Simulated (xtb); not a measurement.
## CH6O3SSi: optimise calculation

The run: optimise calculation of CH6O3SSi, SMILES CS[Si](O)(O)O. Method and program: GFN2-xTB, ddCOSMO solvent ethanol (xtb 6.7.1 later snapshot).

The geometry was optimised with GFN2-xTB.

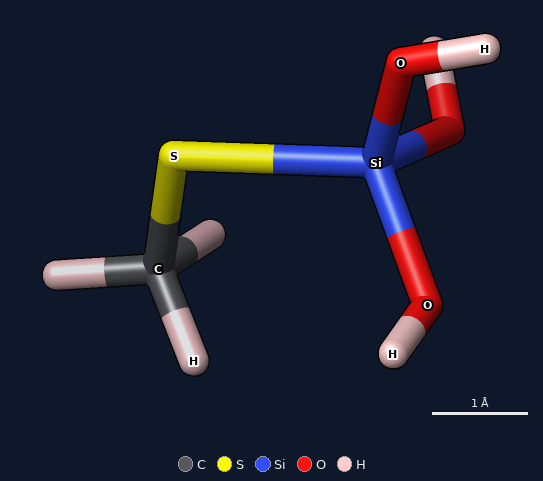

Fig. 1: The structure (stick view, seen at a tilt). Bond lengths as drawn: C–H 1.08 to 1.09 Å, C–S 1.83 Å, H–O 0.95 Å, O–Si 1.62 Å and S–Si 2.14 Å.

## The input (mol.json)
```
{"schema_name": "qcschema_molecule", "schema_version": 2, "symbols": ["C", "S", "Si", "O", "O", "O", "H", "H", "H", "H", "H", "H"], "geometry": [-0.98237413, -2.59841122, 2.7593025, 2.02486044, -1.82742185, 1.25526948, 0.70639852, 1.08234064, -1.22174573, 3.27138048, 1.94932809, -2.65604786, -1.53404187, 0.12228418, -3.07838275, -0.73948763, 3.33134149, 0.27521971, -2.31710658, -3.24755104, 1.34489919, -0.60410765, -4.08902718, 4.11276214, -1.7215216, -0.94287885, 3.71754482, 3.21019115, 3.22774671, -3.92394071, -1.2861287, -1.33758595, -4.10416389, 0.11765435, 4.22569218, 1.58334483], "molecular_charge": 0, "molecular_multiplicity": 1}
```

Launched with:
```bash
xtb mol.json --cosmo ethanol -o --gfn 2 --molden | tee out.txt
```

## What the program printed
```
* xtb version 6.7.1
########################################################################
[ERROR] Program stopped due to fatal error
-2- reading geometry input 'mol.json' failed
-1- JSON support not enabled
########################################################################
```

## Standard error
```
ERROR STOP
Error termination. Backtrace:
abnormal termination of xtb
```

## Outcome

| quantity | value |
| --- | --- |
| outcome | refused by the program |
| hardware | 1 thread of Arm Neoverse N1, 16 GiB of memory available, shared host |

The program refused the input.

Timing: the xtb run behind this (12 atoms in its input) lasted 0.02 s of wall time on one thread of Arm Neoverse N1. The machine was shared with other jobs, which can slow a run.
